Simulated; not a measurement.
# Slab bands of arsenene, 3 layers

Wanted: the bands of arsenene, 3 layers, and its levels against the vacuum.

Program: an electronic-structure code. Level of theory: plane-wave DFT, PBE-D3(BJ), built-in PAW, in the first sound run; inputs show where later runs differ. Results are calculated unless marked as measured.

### 1. The structure

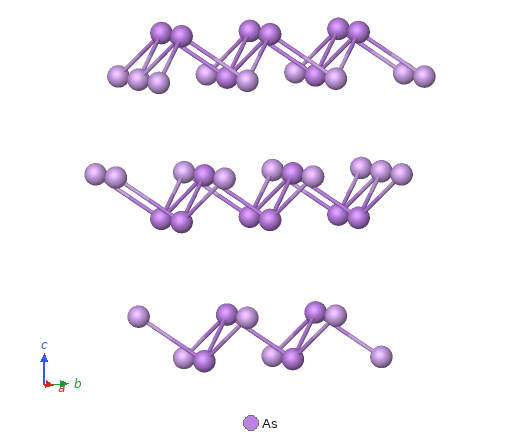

Start, viewed from the side, with the c axis up; arsenic purple. 1×2×1 cells are drawn. Some periodic images of atoms are drawn too.

The cell holds 6 atoms: 6 As. Cell: a = 3.610 Å, b = 3.610 Å, c = 51.400 Å, α = 90.0°, β = 90.0°, γ = 120.0°. Vacuum lies along c.

Coordinates:

```cif
data_structure
_symmetry_space_group_name_H-M 'P 1'
_symmetry_Int_Tables_number 1
_cell_length_a 3.6100
_cell_length_b 3.6100
_cell_length_c 51.4000
_cell_angle_alpha 90.000
_cell_angle_beta 90.000
_cell_angle_gamma 120.000
_cell_volume 580.11
loop_
_atom_site_label
_atom_site_type_symbol
_atom_site_fract_x
_atom_site_fract_y
_atom_site_fract_z
_atom_site_occupancy
As1 As 0.66667 0.33333 0.40078 1
As2 As 0.33333 0.66667 0.42802 1
As3 As 0.00000 0.00000 0.48638 1
As4 As 0.66667 0.33333 0.51362 1
As5 As 0.33333 0.66667 0.57198 1
As6 As 0.00000 0.00000 0.59922 1
```

### 2. Relaxing the slab

The starting cell is a guess, so the in-plane lattice and the atoms are relaxed first, with the slab cut off from its images along the normal.

File input.yaml:

```yaml
crystal:
  lattice:
    - [3.61, 0.0, 0.0]
    - [-1.805, 3.1263517077, 0.0]
    - [0.0, 0.0, 51.3999999983]
  atoms:
    - { symbol: As, position: [0.6666666667, 0.3333333333, 0.4007782101] }
    - { symbol: As, position: [0.3333333333, 0.6666666667, 0.4280155642] }
    - { symbol: As, position: [0.0, 0.0, 0.486381323] }
    - { symbol: As, position: [0.6666666667, 0.3333333333, 0.513618677] }
    - { symbol: As, position: [0.3333333333, 0.6666666667, 0.5719844358] }
    - { symbol: As, position: [0.0, 0.0, 0.5992217899] }
  periodic: [true, true, false]
kpoints:
  mp_grid: { grid: [12, 12, 1] }
hamiltonian:
  xc: pbe
  dispersion: d3bj
scf:
  occupations: { method: fermi_dirac, width: 0.1 }
  convergence: { dr2_threshold: 1.0e-09 }
relax:
  f_tol: 0.01
  max_steps: 60
  cell: {}
output:
  write_potential: true
  write_density: true
  volumetric_format: npy
```

Run with:

```sh
dft run input.yaml --threads 4 --pin off --max-ram 6144MiB --backend cpu --events-out ev --progress --plain --runs-dir out
```

Numbers of over 12 decimals in the logs are rounded to 6 here.

What it wrote:

```text
Warning: relax.cell: scf.convergence.dr2_threshold = 1e-9 eV is looser than the 1.47044407391e-10 eV advised for a relaxation that steers and ends on the stress (1e-10 eV for each atom of the cell: 6, times the square of relax.cell.stress_2d_tol = 0.05 N/m over 20.2 Å (the atoms' height at the walk's start and 5 Å past either face), 2.475e-2 GPa, over a crystal's default 0.05). What an SCF threshold leaves in a stress goes as its square root, and in the free energy as the threshold itself, and one threshold admits the most on a small cell: [figures from the program's tests cut] Set scf.convergence.dr2_threshold to 1.47044407391e-10 eV or tighter. [rest of the remark cut]
Engine: dft, aarch64-unknown-linux-gnu
Pseudopotentials: kind: paw
Pseudopotential: As, paw, valence charge 15, recommended cutoff 420 eV (normal), As.paw
Functional definition: PBE
  parameter kappa = 0.804
  parameter beta = 0.066725
  exchange = pbe_x(kappa = kappa, mu = beta*pi^2/3)
  correlation = pbe_c(beta = beta)
Crystal: 6 atoms, lattice volume = 580.107 Å³
Basis set: ecut = 420 eV, 11223 PW (Γ), exchange–correlation on 50×50×720 points (8 copies of the dense FFT grid, shifted against one another)
Bands: 54, of which v1, the nominal top of the filled ones, is band 45 counted from 1 (44 counted from 0)
Symmetry: 12 space group operations
Space group: P-3m1 (ITA 164), of the structure as read, at distance tolerance 8.3e-5 Å
k-points: 19 of 144
Non-local potential: As, projectors of the file, l = 0: 2, l = 1: 2, l = 2: 3, l = 3: 1
PAW form: soft (Blöchl's): semilocal exchange-correlation on the pseudo side does not see the compensation charge
PAW one-centre angular grid: As, 590 points (default); XC on 64 Gauss nodes
Initial density: superposition of atomic densities (neutral atoms: chi_scale 0, normalization atom), corrected by the library's trained network
Initial wavefunctions: pseudopotential atomic-orbital guess
Functional: x = pbe(κ = 0.804, μ = 0.219515), c = pbe(β = 0.066725)
SCF iter   1: F=—  HF=-29138.551543 eV  |F-HF|=—  |Δ(HF+E_count)|=         —  Δρ=8.23e-4  dr2=8.31e-3  ethr=1.77e-3  ⟨swp⟩=11.4  Hψ=4856  notcnv=0
preconditioner: auto → LDOS  [metal: Δε(μ)=0.193 eV  Ē_g=8.789 eV  σ=0.100 eV  W_gap=0.45  n_scr=32 (ndim 8)  ℏωp=8.4 eV  f_vac=0.729  D(μ)=0.61/eV (n_scr^D=6)  β→1.0]
SCF iter   2: F=—  HF=-29138.550218 eV  |F-HF|=—  |Δ(HF+E_count)|=   1.32e-3  Δρ=5.39e-4  dr2=1.32e-2  ethr=9.23e-6  ⟨swp⟩=3.9  Hψ=2470  notcnv=0  defer=1
SCF iter   3: F=—  HF=-29138.549271 eV  |F-HF|=—  |Δ(HF+E_count)|=   9.47e-4  Δρ=4.58e-4  dr2=9.68e-3  ethr=9.23e-6  ⟨swp⟩=2.8  Hψ=1987  notcnv=0  defer=1
SCF iter   4: F=—  HF=-29138.548290 eV  |F-HF|=—  |Δ(HF+E_count)|=   9.81e-4  Δρ=1.38e-4  dr2=7.18e-4  ethr=9.23e-6  ⟨swp⟩=2.0  Hψ=1201  notcnv=0  defer=1
SCF iter   5: F=—  HF=-29138.548126 eV  |F-HF|=—  |Δ(HF+E_count)|=   1.64e-4  Δρ=3.78e-5  dr2=6.17e-5  ethr=7.98e-7  ⟨swp⟩=3.3  Hψ=2198  notcnv=0  defer=1
SCF iter   6: F=—  HF=-29138.548136 eV  |F-HF|=—  |Δ(HF+E_count)|=   9.86e-6  Δρ=6.27e-6  dr2=1.05e-6  ethr=6.86e-8  ⟨swp⟩=2.3  Hψ=1253  notcnv=0  defer=1
SCF iter   7: F=—  HF=-29138.548143 eV  |F-HF|=—  |Δ(HF+E_count)|=   7.04e-6  Δρ=9.96e-7  dr2=6.60e-9  ethr=1.17e-9  ⟨swp⟩=3.1  Hψ=2061  notcnv=0  defer=1
SCF iter   8: F=-29138.548143 eV  HF=-29138.548143 eV  |F-HF|=2.76e-9  |Δ(HF+E_count)|=   3.37e-9  Δρ=3.70e-7  dr2=7.77e-10  ethr=1.11e-12  ⟨swp⟩=11.8  Hψ=7697  notcnv=0
SCF 1 converged in 8 iterations: F = -29138.548143 eV  dr2 = 7.77e-10
  greatest PAW one-centre occupation: 0.999 electrons in one spin orbital (limit 2), on the As atom at site 3 (counted from 0), in its partial waves of l = 2
relax step   1: F+E_penalty+E_count = -29138.54814330 eV  Δ(F+E_penalty+E_count) = +0.000e0 eV  max|allowed force component| = 2.851e-1 eV/Å  Δτ_max = 0.0000 Å  P = -0.760 N/m  Ω = 580.107 Å³  fix = [c, alpha, beta]  reactions: c +0.000 N/m  (8 SCF iters, accepted)
Crystal: 6 atoms, lattice volume = 583.183 Å³
Basis set: ecut = 420 eV, 11259 PW (Γ), exchange–correlation on 50×50×720 points (8 copies of the dense FFT grid, shifted against one another)
Initial density: handed on by an earlier stage of this run
Initial wavefunctions: those handed on with the density
iter 1 solved again at ethr=7.73e-5 eV; its pass at ethr=3.10e-3 eV (dr2=6.95e-2 eV) is discarded
SCF iter   1: F=—  HF=-29138.581716 eV  |F-HF|=—  |Δ(HF+E_count)|=         —  Δρ=5.33e-3  dr2=6.94e-2  ethr=7.73e-5  ⟨swp⟩=2.0  Hψ=5077  notcnv=0
preconditioner: auto → LDOS  [metal: Δε(μ)=0.108 eV  Ē_g=8.923 eV  σ=0.100 eV  W_gap=0.25  n_scr=32 (ndim 8)  ℏωp=8.4 eV  f_vac=0.738  D(μ)=0.90/eV (n_scr^D=8)  β→1.0]
SCF iter   2: F=—  HF=-29138.594084 eV  |F-HF|=—  |Δ(HF+E_count)|=   1.24e-2  Δρ=9.34e-4  dr2=2.50e-2  ethr=7.71e-5  ⟨swp⟩=2.2  Hψ=1485  notcnv=0
SCF iter   3: F=—  HF=-29138.592806 eV  |F-HF|=—  |Δ(HF+E_count)|=   1.28e-3  Δρ=7.38e-4  dr2=2.40e-2  ethr=2.78e-5  ⟨swp⟩=3.0  Hψ=1659  notcnv=0
SCF iter   4: F=—  HF=-29138.590196 eV  |F-HF|=—  |Δ(HF+E_count)|=   2.61e-3  Δρ=2.60e-4  dr2=2.24e-3  ethr=2.67e-5  ⟨swp⟩=2.1  Hψ=1301  notcnv=0
SCF iter   5: F=—  HF=-29138.589772 eV  |F-HF|=—  |Δ(HF+E_count)|=   4.24e-4  Δρ=7.68e-5  dr2=2.23e-4  ethr=2.48e-6  ⟨swp⟩=2.3  Hψ=1366  notcnv=0
SCF iter   6: F=—  HF=-29138.589739 eV  |F-HF|=—  |Δ(HF+E_count)|=   3.33e-5  Δρ=1.38e-5  dr2=3.66e-6  ethr=2.47e-7  ⟨swp⟩=2.6  Hψ=1358  notcnv=0
SCF iter   7: F=—  HF=-29138.589744 eV  |F-HF|=—  |Δ(HF+E_count)|=   5.65e-6  Δρ=2.75e-6  dr2=1.31e-7  ethr=4.06e-9  ⟨swp⟩=3.1  Hψ=2121  notcnv=0
SCF iter   8: F=—  HF=-29138.589744 eV  |F-HF|=—  |Δ(HF+E_count)|=   4.10e-8  Δρ=1.22e-6  dr2=1.43e-8  ethr=1.45e-10  ⟨swp⟩=3.1  Hψ=2136  notcnv=0
SCF iter   9: F=-29138.589744 eV  HF=-29138.589744 eV  |F-HF|=9.24e-10  |Δ(HF+E_count)|=   4.71e-9  Δρ=1.44e-7  dr2=1.82e-10  ethr=1.11e-12  ⟨swp⟩=8.7  Hψ=8141  notcnv=0
SCF 2 converged in 9 iterations: F = -29138.589744 eV  dr2 = 1.82e-10
relax step   2: F+E_penalty+E_count = -29138.58974422 eV  Δ(F+E_penalty+E_count) = -4.160e-2 eV  max|allowed force component| = 2.600e-1 eV/Å  Δτ_max = 0.1943 Å  P = +0.459 N/m  Ω = 583.183 Å³  energy of the carried Pulay correction = -9.595e-5 eV  fix = [c, alpha, beta]  reactions: c +0.000 N/m  (9 SCF iters, accepted)
Crystal: 6 atoms, lattice volume = 582.136 Å³
iter 1 solved again at ethr=8.54e-5 eV; its pass at ethr=3.10e-3 eV (dr2=7.69e-2 eV) is discarded
SCF iter   1: F=—  HF=-29138.627721 eV  |F-HF|=—  |Δ(HF+E_count)|=         —  Δρ=5.74e-3  dr2=7.68e-2  ethr=8.54e-5  ⟨swp⟩=2.1  Hψ=5208  notcnv=0
[...]
relax step   4: F+E_penalty+E_count = -29138.68908684 eV  Δ(F+E_penalty+E_count) = -4.960e-2 eV  max|allowed force component| = 1.002e-1 eV/Å  Δτ_max = 0.1951 Å  P = +1.386 N/m  Ω = 587.777 Å³  energy of the carried Pulay correction = -2.383e-4 eV  fix = [c, alpha, beta]  reactions: c +0.000 N/m  (9 SCF iters, accepted)
[...]
relax step   5: F+E_penalty+E_count = -29138.72755224 eV  Δ(F+E_penalty+E_count) = -3.847e-2 eV  max|allowed force component| = 2.377e-2 eV/Å  Δτ_max = 0.1963 Å  P = +1.012 N/m  Ω = 597.311 Å³  energy of the carried Pulay correction = -5.301e-4 eV  fix = [c, alpha, beta]  reactions: c +0.000 N/m  (9 SCF iters, accepted)
[...]
relax step   6: F+E_penalty+E_count = -29138.54346638 eV  Δ(F+E_penalty+E_count) = +1.841e-1 eV  max|allowed force component| = 1.457e-1 eV/Å  Δτ_max = 0.1558 Å  P = -6.407 N/m  Ω = 657.626 Å³  energy of the carried Pulay correction = -2.273e-3 eV  fix = [c, alpha, beta]  (9 SCF iters, rejected (line search))
[...]
relax step   7: F+E_penalty+E_count = -29138.73749993 eV  Δ(F+E_penalty+E_count) = -9.948e-3 eV  max|allowed force component| = 2.170e-2 eV/Å  Δτ_max = 0.0817 Å  P = +0.126 N/m  Ω = 606.215 Å³  energy of the carried Pulay correction = -7.985e-4 eV  fix = [c, alpha, beta]  reactions: c +0.000 N/m  (9 SCF iters, accepted)
[...]
relax step   8: F+E_penalty+E_count = -29138.73094907 eV  Δ(F+E_penalty+E_count) = +6.551e-3 eV  max|allowed force component| = 2.313e-1 eV/Å  Δτ_max = 0.0965 Å  P = +0.784 N/m  Ω = 608.646 Å³  energy of the carried Pulay correction = -8.710e-4 eV  fix = [c, alpha, beta]  (8 SCF iters, rejected (line search))
[...]
relax step   9: F+E_penalty+E_count = -29138.73821153 eV  Δ(F+E_penalty+E_count) = -7.116e-4 eV  max|allowed force component| = 4.243e-3 eV/Å  Δτ_max = 0.0258 Å  P = +0.016 N/m  Ω = 608.234 Å³  energy of the carried Pulay correction = -8.588e-4 eV  fix = [c, alpha, beta]  reactions: c +0.000 N/m  (8 SCF iters, accepted)
Initial wavefunctions: pseudopotential atomic-orbital guess (no wavefunctions were taken with the density)
iter 1 solved again at ethr=3.96e-7 eV; its pass at ethr=3.10e-3 eV (dr2=3.56e-4 eV) is discarded
SCF iter   1: F=—  HF=-29138.739083 eV  |F-HF|=—  |Δ(HF+E_count)|=         —  Δρ=2.56e-5  dr2=4.12e-7  ethr=3.96e-7  ⟨swp⟩=5.1  Hψ=8719  notcnv=0
eigensolver tolerance schedule: the retry pair's looser diagonalisation over-reported the residual by 864.77 of it (diagonalisation noise at 0.12 of the residual, at the tolerance the schedule requests for it); recorded, not acted on — ethr = c·dr2/N_el stays at c = 1.0e-1
preconditioner: auto → LDOS  [metal: Δε(μ)=0.109 eV  Ē_g=9.120 eV  σ=0.100 eV  W_gap=0.25  n_scr=62 (ndim 8)  ℏωp=8.2 eV  f_vac=0.764  D(μ)=0.85/eV (n_scr^D=8)  β→1.0]
SCF iter   2: F=—  HF=-29138.739245 eV  |F-HF|=—  |Δ(HF+E_count)|=   1.62e-4  Δρ=5.42e-6  dr2=1.31e-7  ethr=4.58e-10  ⟨swp⟩=4.1  Hψ=2885  notcnv=0
SCF iter   3: F=—  HF=-29138.739241 eV  |F-HF|=—  |Δ(HF+E_count)|=   3.82e-6  Δρ=1.98e-6  dr2=8.23e-9  ethr=1.46e-10  ⟨swp⟩=3.0  Hψ=2209  notcnv=0
SCF iter   4: F=—  HF=-29138.739244 eV  |F-HF|=—  |Δ(HF+E_count)|=   2.94e-6  Δρ=3.61e-7  dr2=1.44e-9  ethr=9.15e-12  ⟨swp⟩=3.3  Hψ=2307  notcnv=0
SCF iter   5: F=—  HF=-29138.739245 eV  |F-HF|=—  |Δ(HF+E_count)|=   1.95e-7  Δρ=1.92e-7  dr2=1.98e-9  ethr=1.11e-12  ⟨swp⟩=16.7  Hψ=7645  notcnv=0
SCF iter   6: F=-29138.739245 eV  HF=-29138.739245 eV  |F-HF|=1.05e-9  |Δ(HF+E_count)|=   6.67e-9  Δρ=4.02e-8  dr2=7.36e-11  ethr=1.11e-12  ⟨swp⟩=7.0  Hψ=5424  notcnv=0
SCF 10 converged in 6 iterations: F = -29138.739245 eV  dr2 = 7.36e-11
relax step  10: F+E_penalty+E_count = -29138.73924452 eV  Δ(F+E_penalty+E_count) = -1.033e-3 eV  max|allowed force component| = 4.332e-3 eV/Å  Δτ_max = 0.0000 Å  P = +0.027 N/m  Ω = 608.234 Å³  fix = [c, alpha, beta]  reactions: c +0.000 N/m  stress off target by 2.69e-2 N/m on what of the cell is left free  SCF on the basis re-selected at this cell (its energy is not comparable with the rows above)  (6 SCF iters)
basis re-selected at this cell: Δ(F+E_penalty+E_count) = -1.033e-3 eV, ΔP = +0.011 N/m vs the last step (what re-selecting the basis moved, of the pressure what is left beyond the Pulay correction that the steps carried, after the strain that the cell walked since its last selection, with what the two solves' SCF thresholds leave and, on support functions, any second-order correction that the steps lacked; it is no m [...]
WARN: The output density's exchange-correlation potential varies sharply where the density is thin. Do not read a vacuum level from v_tot or v_xc, or from such a field of the output density. On a cell that repeats whose density bears no net charge and no dipole along the vacuum's axis use v_es (v_loc + v_h of the components); under efield.dipole_correction with no amplitude use v_es + v_field, which holds any externa [...]
SCF converged after 6 iterations
Free energy (F): -29138.739245 eV
Harris-Foulkes:  -29138.739245 eV  (|F-HF|=1.05e-9)
Internal energy: -29138.711910 eV  (E = F + TS)
E sigma→0 (E₀):  -29138.725577 eV
Entropy (-TS):   -0.027335 eV (-4.556 meV/atom)
Fermi energy:    -4.233826 eV
--- Per-component energies (eV) ---
  E_band       = -2755.800497
  E_kinetic    = 614.954988
  E_local      = -591661.582170  (includes V_loc(G=0)·N_el)
  E_nonlocal   = -4024.225932
  E_hartree    = 295695.944675
  E_xc         = -475.116102
  E_vxc        = -474.807421  (∫ρ·V_xc dr)
  E_paw        = -11007.517713  (= ΣΔE_a)
  E_vpaw       = 1397.973796  (= ΣTr[D̂ρ^β])
  E_aug_tail   = 0.000044  (compensation charges beyond the density's cutoff)
  E_ewald      = 281720.886217
  E_disp       = -2.055917  (pairwise vdW)
  E_smearing   = -0.027335  (= −TS)
  E_closure    = -0.000000  (closes the sum)
  Σ components = -29138.739245   (vs F -29138.739245, Δ=0.00e0)
--- Forces (eV/Å), atoms counted from 1 ---
  atom   1  As     0.00000000    -0.00000000     0.00433215
  atom   2  As     0.00000000    -0.00000000     0.00044938
  atom   3  As     0.00000000     0.00000000     0.00400405
  atom   4  As     0.00000000    -0.00000000    -0.00400405
  atom   5  As    -0.00000000     0.00000000    -0.00044938
  atom   6  As    -0.00000000     0.00000000    -0.00433215
  max |Σ_I F_I| component: 5.20e-18 eV/Å
--- 2D stress c σ (N/m, compression-positive) ---
        0.026946       0.000000       0.000000
       -0.000000       0.026946      -0.000000
        0.000000      -0.000000       0.000000
  P = ½ c Tr σ = 0.0269 N/m
--- Band table (eV; the first three rows and the last of 19) ---
  k-point 0: bands = [... 41 lower, -5.7758, -5.7758, -5.4147, -4.4030, -4.2407, -3.1223, -3.1223, -2.3003, ... 5 higher]
  k-point 1: bands = [... 41 lower, -6.0354, -5.8505, -4.9246, -4.1245, -3.6826, -3.1164, -2.9285, -2.7774, ... 5 higher]
  k-point 2: bands = [... 41 lower, -6.3234, -6.1449, -5.3486, -4.6126, -3.6059, -2.6279, -2.5702, -2.3546, ... 5 higher]
  k-point 18: bands = [... 41 lower, -8.1107, -6.9384, -6.9384, -6.8935, -3.1072, -3.1072, -2.7472, -1.2237, ... 5 higher]
  the weakly bound empty levels are not read free of the cell's end (no_gap_told)
--- Relaxed structure (9 steps of the walk, 7 accepted, 1 SCFs on fresh bases) ---
  F+E_penalty+E_count = -29138.73924452 eV   max|allowed force component| = 4.332e-3 eV/Å   (the final SCF, on the basis selected at the relaxed cell)
  cell:  # Å, volume = 608.2342 Å³
    - [3.696481, 0.0, 0]
    - [-1.848241, 3.201247, 0]
    - [0, 0, 51.3999999983]
  atoms:
    - { symbol: As, position: [0.666667, 0.333333, 0.417970] }
    - { symbol: As, position: [0.333333, 0.666667, 0.443964] }
    - { symbol: As, position: [0, 0, 0.487199] }
    - { symbol: As, position: [0.666667, 0.333333, 0.512801] }
    - { symbol: As, position: [0.333333, 0.666667, 0.556036] }
    - { symbol: As, position: [0, 0, 0.582030] }
```

Elapsed: 92 s, on 4 threads of Arm Neoverse V1, shared host; peak memory 1.4 GiB; 6 min of CPU time.

Relaxation path:

```
step  energy less that of the first step (eV)  largest force component (eV/Å)  volume (Å³)
   1                                   0.0000                          0.2851       580.11
   2                                  -0.0416                          0.2600       583.18
   3                                  -0.0913                          0.1606       582.14
   4                                  -0.1409                          0.1002       587.78
   5                                  -0.1794                          0.0238       597.31
   6                                   0.0047                          0.1457       657.63
   7                                  -0.1894                          0.0217       606.21
   8                                  -0.1828                          0.2313       608.65
   9                                  -0.1901                          0.0042       608.23
 10*                                  -0.1911                          0.0043       608.23
```

Relaxation steps marked * repeat the geometry before them on a plane-wave basis chosen anew for their cell, so energy and pressure can jump there. Relaxation steps 6, 8 were tried and not accepted.

The run keeps the 12 symmetry operations that it works with, so distortions that break them were not tested.

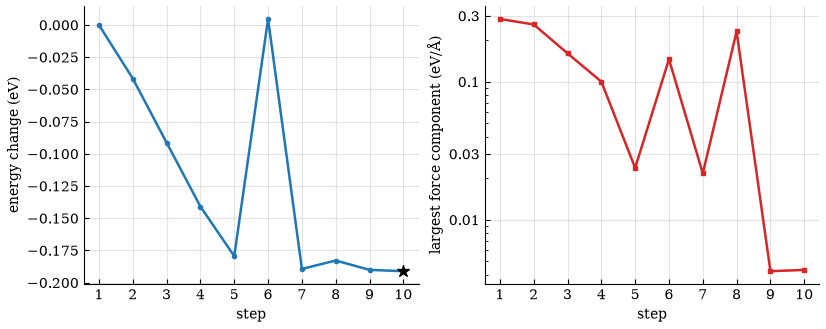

Energy and largest force along the relaxation. Stars mark steps on a basis chosen anew.

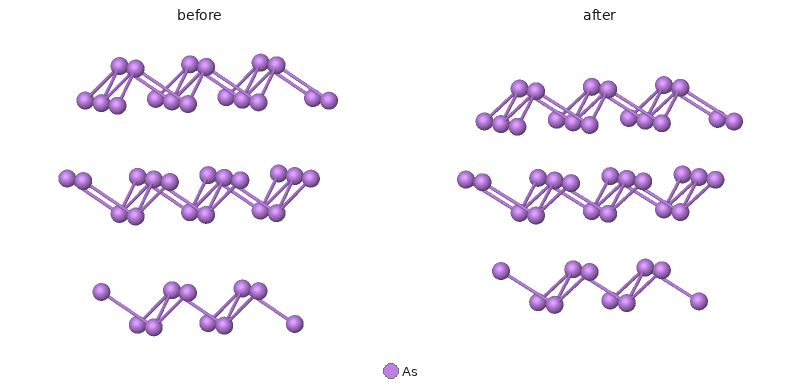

The structure before and after the relaxation, drawn at the same scale.

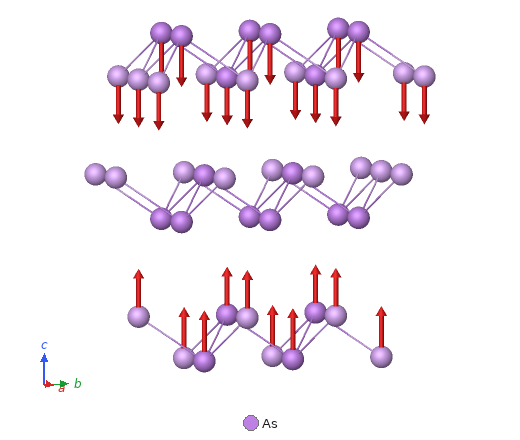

Displacements in the relaxation, exaggerated, measured against the changing cell; the longest in the cell stands for 0.88 Å. 1×2×1 cells are drawn. Some periodic images of atoms are drawn too.

```
cell as run  before  after  change
      a (Å)   3.610  3.696  +2.4 %
      b (Å)   3.610  3.696  +2.4 %
```

The atoms that moved most (Å, along periodic axes as changes of fractional coordinates times the final cell, across vacuum about the mean position):

```
atom     dx     dy      dz  length
 As6  0.000  0.000  -0.884   0.884
 As1  0.000  0.000   0.884   0.884
 As2  0.000  0.000   0.820   0.820
 As5  0.000  0.000  -0.820   0.820
 As4  0.000  0.000  -0.042   0.042
 As3  0.000  0.000   0.042   0.042
```

Final coordinates:

```cif
data_structure
_symmetry_space_group_name_H-M 'P 1'
_symmetry_Int_Tables_number 1
_cell_length_a 3.6965
_cell_length_b 3.6965
_cell_length_c 51.4000
_cell_angle_alpha 90.000
_cell_angle_beta 90.000
_cell_angle_gamma 120.000
_cell_volume 608.23
loop_
_atom_site_label
_atom_site_type_symbol
_atom_site_fract_x
_atom_site_fract_y
_atom_site_fract_z
_atom_site_occupancy
As1 As 0.66667 0.33333 0.41797 1
As2 As 0.33333 0.66667 0.44396 1
As3 As 0.00000 0.00000 0.48720 1
As4 As 0.66667 0.33333 0.51280 1
As5 As 0.33333 0.66667 0.55604 1
As6 As 0.00000 0.00000 0.58203 1
```

This step gave:

```yaml
energy_at_zero_smearing: -29138.7256 eV
```

The lattice constant a goes from 3.610 to 3.696 Å.

(Part 1 of 3 ends here.)

[Logs are printed without paths, hosts, clocks, repeated set-up lines and the standing remarks that a program may print on its own settings, such as how far it seeks lower states.]

[Hosts, paths, dates, database ids (printed as entryN), source tags and the programs' standing remarks are cut or masked in the printed files.]

[Maps of the electrostatic potential energy from the program leave out the sawtooth potential of an applied field or a dipole correction, so their vacuum need not be flat; planar profiles and work functions include it.]
